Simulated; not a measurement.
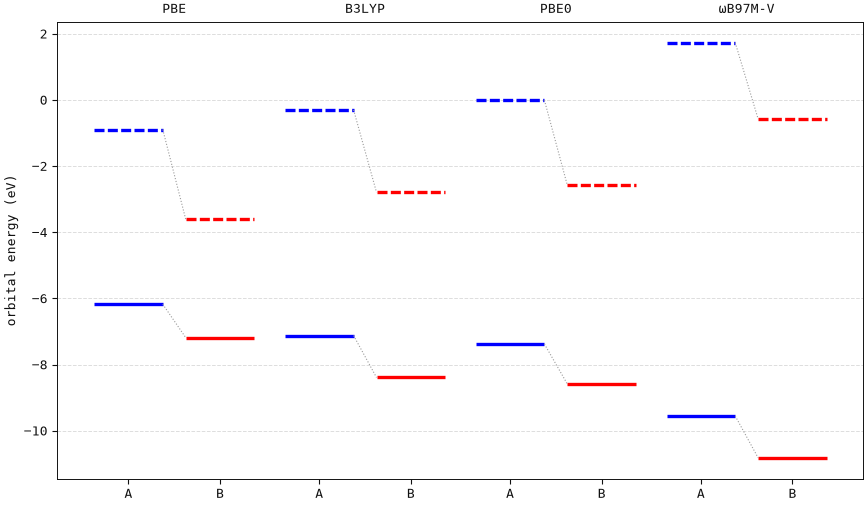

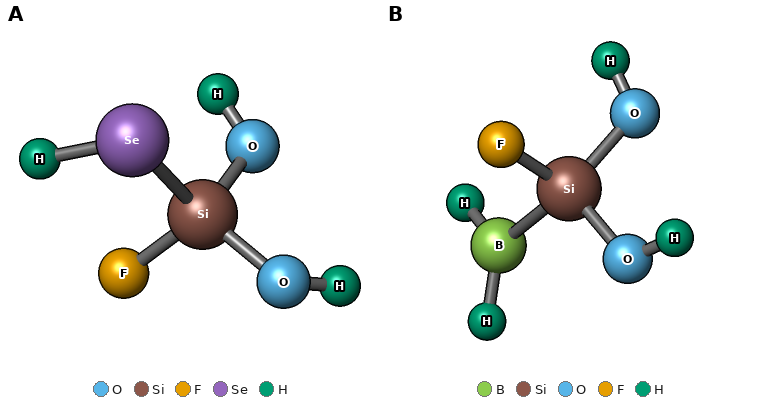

One change: A, SiH₃SeO₂F (SMILES O[Si](O)(F)[SeH]), becomes B, BSiH₄O₂F (SMILES B[Si](O)(O)F). SeH on Si is replaced by BH₂. HOMO (solid) and LUMO (dashed) computed in def2-TZVPP at PBE0-D4/def2-TZVP geometries, both minima by their frequencies, gas phase. Empty levels above zero depend strongly on the basis.

What does the change do to HOMO and LUMO?

PBE: the HOMO falls by 1.01 eV, the LUMO falls by 2.71 eV, and the separation goes from 5.28 to 3.58 eV. B3LYP: the HOMO falls by 1.27 eV, the LUMO falls by 2.49 eV, and the separation goes from 6.82 to 5.60 eV. PBE0: the HOMO falls by 1.21 eV, the LUMO falls by 2.57 eV, and the separation goes from 7.37 to 6.01 eV. ωB97M-V: the HOMO falls by 1.26 eV, the LUMO falls by 2.31 eV, and the separation goes from 11.28 to 10.24 eV.

Do the functionals agree on the effect?

They agree on the direction for both levels; the HOMO shift lies between −1.27 and −1.01 eV and the LUMO shift between −2.71 and −2.31 eV, while the separations themselves differ by up to 6.7 eV between functionals.
